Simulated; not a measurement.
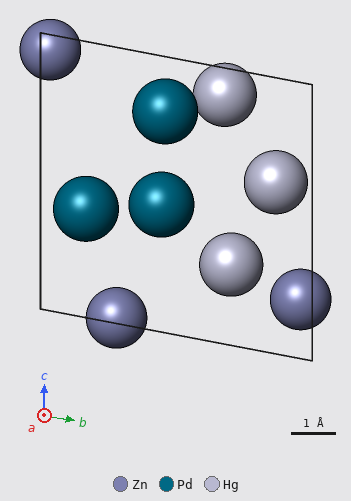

Starting frame of a dynamics run of an amorphous cell of composition ZnHgPd (9 atoms in the cell). The picture is a spheres-only view of the simulation cell, seen along the a axis.

Theory: DFT, PAW plane waves, PBE.

The input:
```yaml
crystal:
  lattice:
    - [5.086477, -0.397854, 0.362283]
    - [-0.027501, 6.341115, -1.193267]
    - [-0.47892, -0.014737, 6.397232]
  atoms:
    - { symbol: Zn, position: [0.048058, 0.279862, 0.020598] }
    - { symbol: Zn, position: [0.462493, 0.036289, 0.945832] }
    - { symbol: Zn, position: [0.847239, 0.95764, 0.21435] }
    - { symbol: Pd, position: [0.96514, 0.445127, 0.461639] }
    - { symbol: Hg, position: [0.092212, 0.67838, 0.902806] }
    - { symbol: Hg, position: [0.790629, 0.866421, 0.621731] }
    - { symbol: Hg, position: [0.391107, 0.702038, 0.292641] }
    - { symbol: Pd, position: [0.564799, 0.45907, 0.801678] }
    - { symbol: Pd, position: [0.405232, 0.16743, 0.394289] }
kpoints:
  mp_grid: { grid: [3, 3, 3] }
magnetization:
  spin_polarized: false
scf:
  occupations: { method: fermi_dirac, width: 0.05 }
hamiltonian:
  pseudopotentials: { kind: paw }
  xc: pbe
basis:
  ecutwfc: 420
md:
  timestep: 1.0
  n_steps: 60
  ensemble: nvt_nose_hoover
  temperature: 600.0
  initial_velocities: maxwell_boltzmann
  seed: 163401
```

Run as
```bash
dft run input.yaml --threads 2 --pin off --max-ram 2560MiB --backend cpu --events-out ev --progress --plain --runs-dir out
```

Predict how the run goes.

Answer. Over the second half the temperature averages 684 K (spread ±37 K). The potential energy still changes at the end, so equilibrium isn't shown. The potential energy in the second half lies on average 9.8 meV per atom below the first frame. In the second half of the run the atoms are, in the root-mean-square, this far from where they began (common drift taken out): Pd 0.20 Å, Zn 0.15 Å, Hg 0.12 Å. The run lasts only 60 fs, too short to tell vibration from diffusion.

Along the run (each row but the first and the last is the mean over the interval that it begins):

```json
{"time (fs)": "0.0", "potential energy (meV/atom)": "0.0", "T (K)": "600"}
{"time (fs)": "10.0", "potential energy (meV/atom)": "1.1", "T (K)": "591"}
{"time (fs)": "20.0", "potential energy (meV/atom)": "-0.7", "T (K)": "607"}
{"time (fs)": "30.0", "potential energy (meV/atom)": "-4.5", "T (K)": "640"}
{"time (fs)": "40.0", "potential energy (meV/atom)": "-9.7", "T (K)": "684"}
{"time (fs)": "50.0", "potential energy (meV/atom)": "-14.6", "T (K)": "724"}
{"time (fs)": "60.0", "potential energy (meV/atom)": "-16.3", "T (K)": "736"}
```

The paths of the atoms, magnified 2 times:

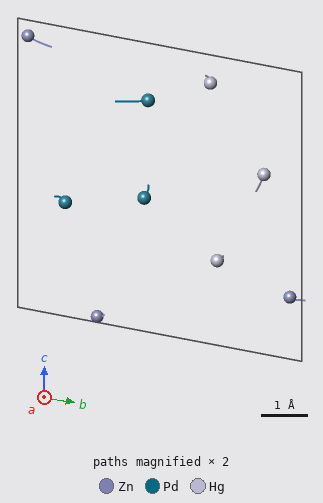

Limits of the set-up: the k-point mesh may be coarse for a cell with partly filled bands; the periodic images lie only 5.1 Å apart, so the values are limited by the cell's size.

The run took 7.9 min on 2 threads of Arm Neoverse V1, with other jobs on the host, peak memory 0.73 GiB.
